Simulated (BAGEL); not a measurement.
**Si3H8 (Si(SiH3)2H2): PBE0/cc-pVDZ (density fitting with qzvpp-jkfit)**

Aim: the energy change on altering one bond length of Si3H8 (Si(SiH3)2H2) at PBE0/cc-pVDZ (density fitting with qzvpp-jkfit), from 2 runs. 

The results are computed with BAGEL 1.2.2.

2 further runs of the same task are left out: 2 set aside as unsound or not needed.

## (1) The structure to begin with

The species is Si3H8 (11 atoms), meant as a singlet with charge 0. As SMILES, `[H][Si]([H])([SiH3])[SiH3]`. The coordinates come from a GFN2-xTB relaxation.

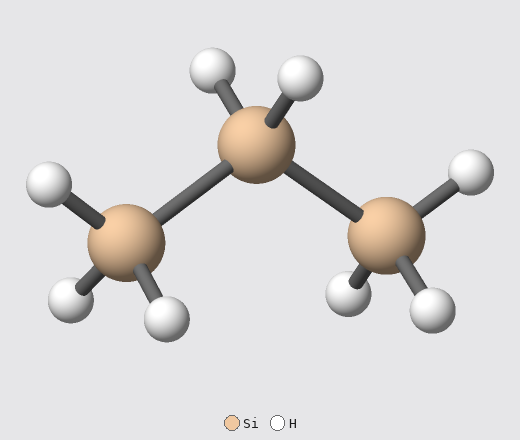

The structure, seen from a chosen angle (silicon light orange, hydrogen white).

## (2) The energy at PBE0/cc-pVDZ (density fitting with qzvpp-jkfit)

The input, dft.json:

```json
{ "bagel" : [

{
  "title" : "molecule",
  "basis" : "cc-pvdz.json",
  "df_basis" : "qzvpp-jkfit",
  "angstrom" : "true",
  "geometry" : [
    { "atom" : "Si", "xyz" : [      -0.736800,       0.003350,      -0.522300 ] },
    { "atom" : "Si", "xyz" : [      -0.862030,      -0.016470,       1.788900 ] },
    { "atom" : "H", "xyz" : [      -0.286800,      -1.242650,       2.349110 ] },
    { "atom" : "H", "xyz" : [      -2.220600,       0.081010,       2.326940 ] },
    { "atom" : "H", "xyz" : [      -0.109270,       1.097380,       2.373740 ] },
    { "atom" : "Si", "xyz" : [       1.402940,       0.014150,      -1.405390 ] },
    { "atom" : "H", "xyz" : [       2.140680,      -1.199470,      -1.043110 ] },
    { "atom" : "H", "xyz" : [       2.187030,       1.142290,      -0.893750 ] },
    { "atom" : "H", "xyz" : [       1.459060,       0.105200,      -2.866260 ] },
    { "atom" : "H", "xyz" : [      -1.487810,       1.159150,      -1.043480 ] },
    { "atom" : "H", "xyz" : [      -1.486400,      -1.143950,      -1.064400 ] }
  ]
},

{ "title" : "ks", "xc_func" : "pbe0" },

{ "title" : "print", "file" : "orbitals.molden", "orbitals" : "true" }

]}
```

The basis set cc-pVDZ is read from a file made from the Basis Set Exchange's data (not shown).

The run is started by

```
BAGEL_NUM_THREADS=1 BAGEL dft.json > dft.out
```

Log:

```text
* using 1 threads per process

  ===============================================================
  ===============================================================

  *** Geometry ***

  { "atom" : "Si", "xyz" : [     -1.392350,      0.006331,     -0.987004 ] },
  { "atom" : "Si", "xyz" : [     -1.629001,     -0.031124,      3.380531 ] },
  { "atom" : "H", "xyz" : [     -0.541973,     -2.348268,      4.439175 ] },
  { "atom" : "H", "xyz" : [     -4.196326,      0.153087,      4.397279 ] },
  { "atom" : "H", "xyz" : [     -0.206490,      2.073748,      4.485718 ] },
  { "atom" : "Si", "xyz" : [      2.651172,      0.026740,     -2.655802 ] },
  { "atom" : "H", "xyz" : [      4.045299,     -2.266670,     -1.971192 ] },
  { "atom" : "H", "xyz" : [      4.132888,      2.158615,     -1.688943 ] },
  { "atom" : "H", "xyz" : [      2.757224,      0.198799,     -5.416446 ] },
  { "atom" : "H", "xyz" : [     -2.811553,      2.190476,     -1.971891 ] },
  { "atom" : "H", "xyz" : [     -2.808889,     -2.161752,     -2.011424 ] },

  Number of auxiliary basis functions:      528

  Since a DF basis is specified, we compute 2- and 3-index integrals:
    o Being stored without compression. Storage requirement is 0.037 GB

  Number of basis functions:       94
  Number of electrons      :       50

    * METHOD: MOLECULE                             0.90

  *** Kohn-Sham DFT ***

    * Removing 18741 points whose weight is below 1.00e-10
    * Grid points: 145225

  === Nuclear Repulsion ===
   193.9257468405

       - DIIS with orbital gradients will be used.

  === KS iteration (pbe0 / cc-pvdz.json) ===
      0       -853.73685937          0.07152120           1.29
      1       -859.67451852          0.07028053           1.25
      2       -846.38346018          0.09870704           1.42
      3       -871.45002062          0.04009584           1.45
      4       -872.33185983          0.02562853           1.38
      5       -872.71514024          0.01349065           1.24
      6       -872.87393932          0.00304227           1.18
      7       -872.88161221          0.00096675           1.10
      8       -872.88233724          0.00009619           1.48
      9       -872.88234498          0.00002029           1.15
     10       -872.88234534          0.00000392           1.11
     11       -872.88234535          0.00000204           1.32
     12       -872.88234536          0.00000025           1.41
     13       -872.88234536          0.00000004           1.53
     14       -872.88234536          0.00000002           1.36
     15       -872.88234536          0.00000000           1.31
    * SCF iteration converged.

    * Permanent dipole moment:
           (    0.039207,    -0.002200,     0.027840) a.u.

    * METHOD: KS                                  24.09

    * METHOD: PRINT                                0.02

  ===============================================================
```

Run time: 26 s. Hardware: 1 thread of Intel Xeon at 2.50GHz (Skylake/Cascade Lake), shared host; peak memory 0.63 GiB.

## (3) The distorted shape

The input, dft.json:

```json
{ "bagel": [

{
  "title": "molecule",
  "basis": "cc-pvdz.json",
  "df_basis": "qzvpp-jkfit",
  "angstrom": true,
  "geometry": [
    { "atom": "Si", "xyz": [      -0.361996,       0.577007,      -0.251247 ] },
    { "atom": "Si", "xyz": [      -0.487226,       0.557187,       2.059953 ] },
    { "atom": "H", "xyz": [       0.088004,      -0.668993,       2.620163 ] },
    { "atom": "H", "xyz": [      -1.845796,       0.654667,       2.597993 ] },
    { "atom": "H", "xyz": [       0.265534,       1.671037,       2.644793 ] },
    { "atom": "Si", "xyz": [       1.777744,       0.587807,      -1.134337 ] },
    { "atom": "H", "xyz": [       2.515484,      -0.625813,      -0.772057 ] },
    { "atom": "H", "xyz": [       2.561834,       1.715947,      -0.622697 ] },
    { "atom": "H", "xyz": [       1.833864,       0.678857,      -2.595207 ] },
    { "atom": "H", "xyz": [      -1.113006,       1.732807,      -0.772427 ] },
    { "atom": "H", "xyz": [      -1.486400,      -1.143950,      -1.064400 ] }
  ]
},

{
  "title": "ks",
  "xc_func": "pbe0"
},

{
  "title": "print",
  "file": "orbitals.molden",
  "orbitals": true
}

]}
```

The basis set cc-pVDZ is read from a file made from the Basis Set Exchange's data (not shown).

The run is started by

```
BAGEL_NUM_THREADS=1 BAGEL dft.json > dft.out
```

Log:

```text
* using 1 threads per process

  ===============================================================
  ===============================================================

  *** Geometry ***

  { "atom" : "Si", "xyz" : [     -0.684073,      1.090385,     -0.474788 ] },
  { "atom" : "Si", "xyz" : [     -0.920724,      1.052931,      3.892747 ] },
  { "atom" : "H", "xyz" : [      0.166303,     -1.264214,      4.951390 ] },
  { "atom" : "H", "xyz" : [     -3.488049,      1.237141,      4.909495 ] },
  { "atom" : "H", "xyz" : [      0.501787,      3.157802,      4.997934 ] },
  { "atom" : "Si", "xyz" : [      3.359449,      1.110794,     -2.143586 ] },
  { "atom" : "H", "xyz" : [      4.753576,     -1.182615,     -1.458976 ] },
  { "atom" : "H", "xyz" : [      4.841165,      3.242670,     -1.176727 ] },
  { "atom" : "H", "xyz" : [      3.465501,      1.282854,     -4.904230 ] },
  { "atom" : "H", "xyz" : [     -2.103277,      3.274531,     -1.459675 ] },
  { "atom" : "H", "xyz" : [     -2.808889,     -2.161752,     -2.011424 ] },

  Number of auxiliary basis functions:      528

  Since a DF basis is specified, we compute 2- and 3-index integrals:
    o Being stored without compression. Storage requirement is 0.037 GB

  Number of basis functions:       94
  Number of electrons      :       50

    * METHOD: MOLECULE                             1.39

  *** Kohn-Sham DFT ***

    * Removing 18265 points whose weight is below 1.00e-10
    * Grid points: 145701

  === Nuclear Repulsion ===
   191.3882247044

       - DIIS with orbital gradients will be used.

  === KS iteration (pbe0 / cc-pvdz.json) ===
      0       -853.62683136          0.07101155           1.33
      1       -862.10100590          0.06716879           1.23
      2       -849.10275854          0.10834824           1.29
      3       -871.18756106          0.04331834           1.29
      4       -872.01027134          0.03103595           1.55
      5       -872.58474626          0.01617366           1.71
      6       -872.76896393          0.00664552           1.32
      7       -872.81519008          0.00153245           1.42
      8       -872.81722055          0.00034773           1.28
      9       -872.81735407          0.00011696           1.54
     10       -872.81736456          0.00001087           1.54
     11       -872.81736469          0.00000292           1.86
     12       -872.81736470          0.00000179           1.89
     13       -872.81736470          0.00000059           1.49
     14       -872.81736470          0.00000007           1.51
     15       -872.81736470          0.00000002           1.78
     16       -872.81736470          0.00000002           1.36
     17       -872.81736470          0.00000000           1.53
    * SCF iteration converged.

    * Permanent dipole moment:
           (   -0.218589,    -0.322749,    -0.157983) a.u.

    * METHOD: KS                                  30.39

    * METHOD: PRINT                                0.06

  ===============================================================
```

Wall time 33 s (1 thread of Intel Xeon at 2.50GHz (Skylake/Cascade Lake), shared host); peak memory 0.63 GiB.

## (4) Summary of results

At PBE0/cc-pVDZ (density fitting with qzvpp-jkfit):

| quantity | value |
| --- | --- |
| first shape: total energy | -872.88235 Eh |
| first shape: dipole moment | 0.12 D |
| first shape: HOMO energy | -8.33 eV |
| first shape: LUMO energy | -0.24 eV |
| first shape: HOMO–LUMO gap | 8.10 eV |
| distorted shape: total energy | -872.81736 Eh |
| distorted shape: dipole moment | 1.07 D |
| distorted shape: HOMO energy | -7.80 eV |
| distorted shape: LUMO energy | -1.78 eV |
| distorted shape: HOMO–LUMO gap | 6.02 eV |
| energy change with the Si1–H11 bond stretched from 1.474 to 2.211 Å | 1.768 eV |

What this shows: With the Si1–H11 bond stretched from 1.474 to 2.211 Å the energy rises by 1.77 eV (171 kJ/mol). The first shape isn't relaxed at this level, so the change isn't measured from a minimum.
